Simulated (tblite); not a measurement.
**Run report: CH$_{6}$SSi, frequency calculation**

System: CH$_{6}$SSi (Si(SMe)H3).
Method: GFN2-xTB, R-SCC (tblite 0.8.0).

The geometry was optimised with GFN2-xTB.

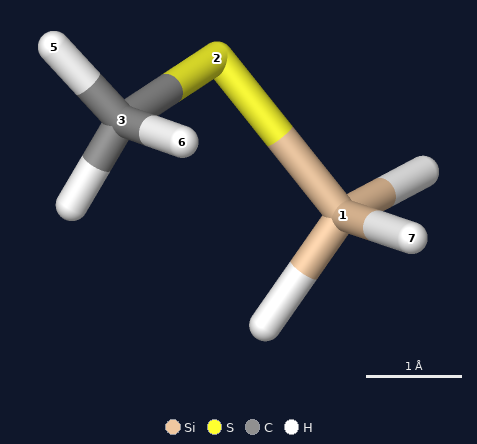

*The structure as given in the input (stick view, seen at a tilt; atoms are numbered from 1 in the order of the input).*

Bond lengths as drawn: C–H 1.08 to 1.09 Å, C–S 1.82 Å, H–Si 1.45 to 1.46 Å and S–Si 2.14 Å.

The input (script.py):
```python
# GFN2-xTB harmonic vibrations
import json
import numpy as np
from tblite.interface import Calculator
from tblite.interface import symbols_to_numbers
from ase.data import atomic_masses

symbols = list(map(str, np.loadtxt("molecule.xyz", skiprows=2, usecols=0, dtype=str, ndmin=1)))
numbers = np.array(symbols_to_numbers(symbols))
positions = np.loadtxt("molecule.xyz", skiprows=2, usecols=(1, 2, 3), ndmin=2) / 0.52917721

calc = Calculator("GFN2-xTB", numbers, positions, charge=0, uhf=0)
calc.set("verbosity", 0)
calc.set("accuracy", 0.01)
sp = calc.singlepoint()
h = 0.005  # bohr
n = positions.size
H, D = np.zeros((n, n)), np.zeros((n, 3))
for a in range(n):
    g, d = [], []
    for sign in (1, -1):
        x = positions.ravel().copy()
        x[a] += sign * h
        calc.update(x.reshape(-1, 3))
        y = calc.singlepoint()
        g.append(y.get('gradient').ravel())
        d.append(y.get('dipole'))
    H[a], D[a] = (g[0] - g[1]) / (2 * h), (d[0] - d[1]) / (2 * h)
mass = np.repeat(atomic_masses[numbers], 3)
H = (H + H.T) / 2 / np.sqrt(np.outer(mass, mass))
# project out translations and rotations
com = positions - atomic_masses[numbers] @ positions / atomic_masses[numbers].sum()
T = [np.tile(v, len(numbers)) for v in np.eye(3)] + [np.cross(com, v).ravel() for v in np.eye(3)]
U, sv, _ = np.linalg.svd((np.array(T) * np.sqrt(mass)).T)
Q = U[:, (sv > 1e-3 * sv.max()).sum():]
w, V = np.linalg.eigh(Q.T @ H @ Q)
freq = np.sign(w) * np.sqrt(np.abs(w)) * 5140.487
inten = (((Q @ V).T / np.sqrt(mass)) @ D) ** 2
inten = inten.sum(axis=1) * 974.88
print(f"E = {sp.get('energy'):.8f} Eh, max gradient {np.abs(sp.get('gradient')).max():.2e} Eh/bohr")
print("mode   frequency/cm^-1   IR/(km/mol)")
for i, (v, s) in enumerate(zip(freq, inten), 1):
    print(f"{i:4d} {v:14.2f} {s:14.3f}")
zpe = freq[freq > 0].sum() / 2 / 219474.63
print(f"imaginary modes: {(freq < -10).sum()}, zero-point energy {zpe:.6f} Eh = {zpe * 27.211386:.4f} eV")
out = {k: np.asarray(sp.get(k)).tolist() for k in ("energy", "gradient", "charges", "dipole", "orbital-energies", "orbital-occupations")}
out.update(symbols=symbols, positions=(positions * 0.529177210903).tolist(), frequencies=freq.tolist(), intensities=inten.tolist(), zpe=zpe)
json.dump(out, open("results.json", "w"))
```

File molecule.xyz:
```
9
start geometry
Si    -0.379520     0.839957    -1.210283
S     -0.461094     0.780001     0.927938
C      0.364461    -0.814360     1.233879
H     -0.205620    -1.615682     0.774073
H      0.395237    -0.951252     2.309397
H      1.373434    -0.786870     0.834226
H      1.024195     0.781368    -1.606726
H     -1.022283     2.096171    -1.541678
H     -1.088800    -0.329332    -1.720827
```

Launched with:
```bash
python script.py
```

What the program printed:
```
E = -10.19387578 Eh, max gradient 2.38e-05 Eh/bohr
mode   frequency/cm^-1   IR/(km/mol)
   1         107.95          0.242
   2         119.92          0.067
   3         184.94          0.997
   4         510.28         45.022
   5         536.10         53.019
   6         558.69         45.782
   7         721.25         19.682
   8         736.92        156.411
   9         767.66        439.274
  10         795.83        230.126
  11         945.77          0.209
  12         958.59          2.106
  13        1321.99          2.218
  14        1453.19          3.978
  15        1460.46          7.596
  16        2283.63        327.373
  17        2300.51        144.666
  18        2388.55        216.671
  19        3028.25          5.818
  20        3032.32         11.148
  21        3061.03          1.668
imaginary modes: 0, zero-point energy 0.062134 Eh = 1.6908 eV
```

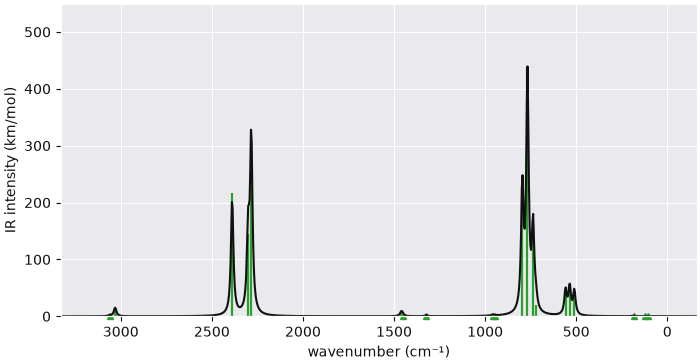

*Harmonic infrared spectrum, unscaled: sticks (degenerate modes added up, dark ones marked on the axis) with a Lorentzian envelope of 16 cm⁻¹ full width, scaled to the tallest stick.*

21 modes from 108 to 3061 cm⁻¹, none imaginary. The strongest line is at 768 cm⁻¹ (439 km/mol).

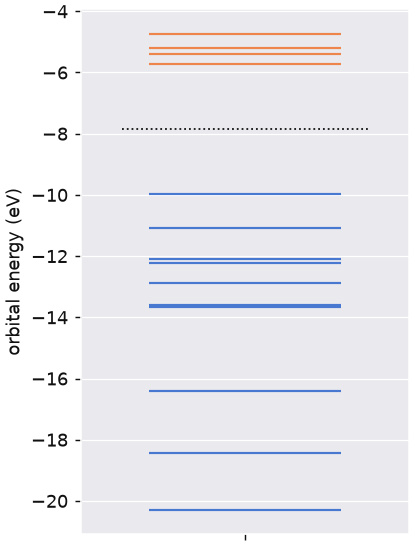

*Orbital energies near the frontier; the dotted line parts filled from empty levels, and levels within 0.02 eV of each other stand side by side.*

Highest filled −9.96 eV, lowest empty −5.71 eV, 4.25 eV apart.

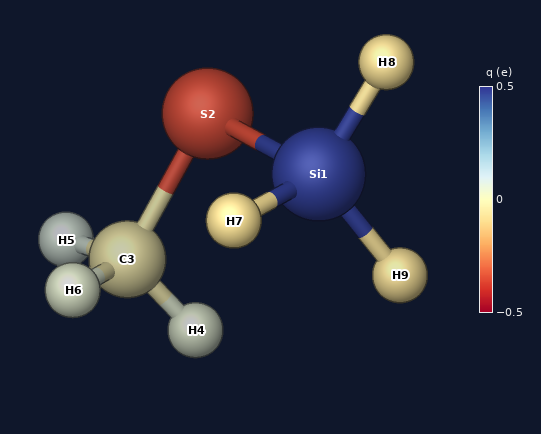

*Mulliken charges, as the colour of each atom (ball-and-stick view, seen at a tilt; atoms are numbered from 1 in the order of the input).*

By element: Si +0.48, S −0.34, C −0.04 and H −0.08 to +0.06 e.

Results in brief:

```tsv
quantity	value
outcome	converged
total energy	−10.193876 hartree
basis functions	28
largest force	0.001 eV/Å
HOMO	−9.96 eV
LUMO	−5.71 eV
zero-point energy	0.062134 hartree
dipole moment	2.69 D
wavenumbers, lowest and highest	108 and 3061 cm⁻¹
hardware	1 thread of Intel Xeon @ 2.70GHz, 189 GiB of memory available, shared host
peak memory	0.069 GiB
```

Timing: the tblite run behind this (9 atoms in its input) needed 0.41 s (wall time) on one thread of Intel Xeon at 2.7 GHz. The machine was shared, so the time is rough.
